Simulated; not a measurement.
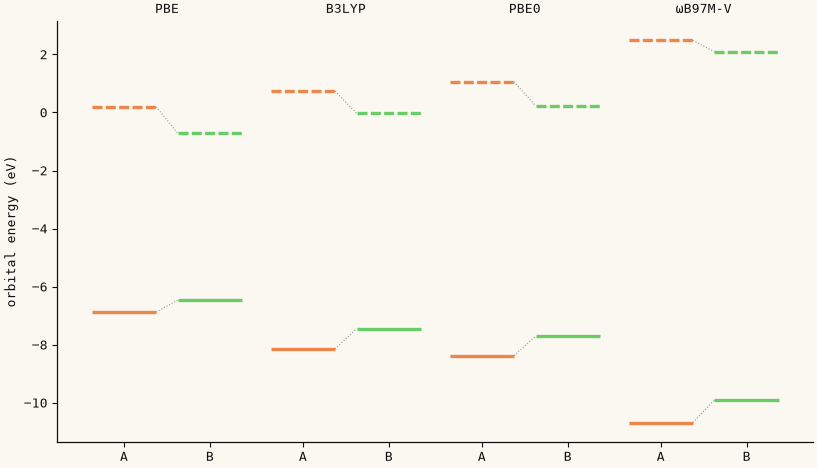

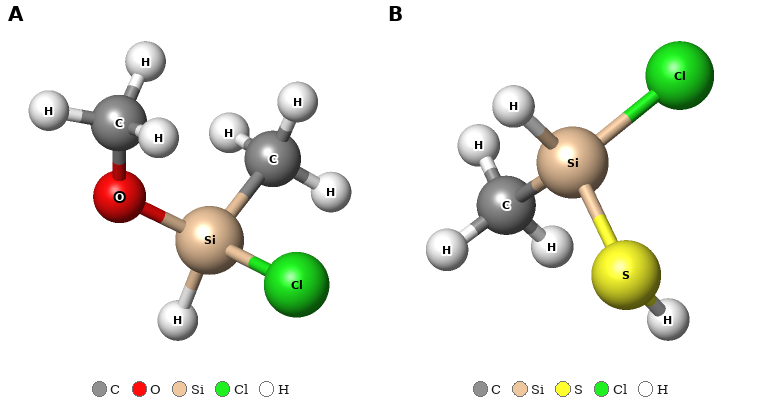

One change: A, C₂H₇ClOSi (SMILES CO[Si@@H](C)Cl), becomes B, CH₅ClSSi (SMILES C[Si@@H](S)Cl). CH₃O (bound through O) on Si is replaced by SH. HOMO (solid) and LUMO (dashed) computed in def2-TZVPP at PBE0-D4/def2-TZVP geometries, both minima by their frequencies, gas phase. Empty levels above zero depend strongly on the basis.

What does the change do to HOMO and LUMO?

Answer. PBE: the HOMO rises by 0.41 eV, the LUMO falls by 0.91 eV, and the separation goes from 7.07 to 5.75 eV. B3LYP: the HOMO rises by 0.70 eV, the LUMO falls by 0.77 eV, and the separation goes from 8.88 to 7.41 eV. PBE0: the HOMO rises by 0.67 eV, the LUMO falls by 0.82 eV, and the separation goes from 9.43 to 7.94 eV. ωB97M-V: the HOMO rises by 0.77 eV, the LUMO falls by 0.40 eV, and the separation goes from 13.16 to 11.99 eV.

Do the functionals agree on the effect?

Answer. They agree on the direction for both levels; the HOMO shift lies between 0.41 and 0.77 eV and the LUMO shift between −0.91 and −0.40 eV, while the separations themselves differ by up to 6.2 eV between functionals.

Note: one conformer of each flexible molecule.
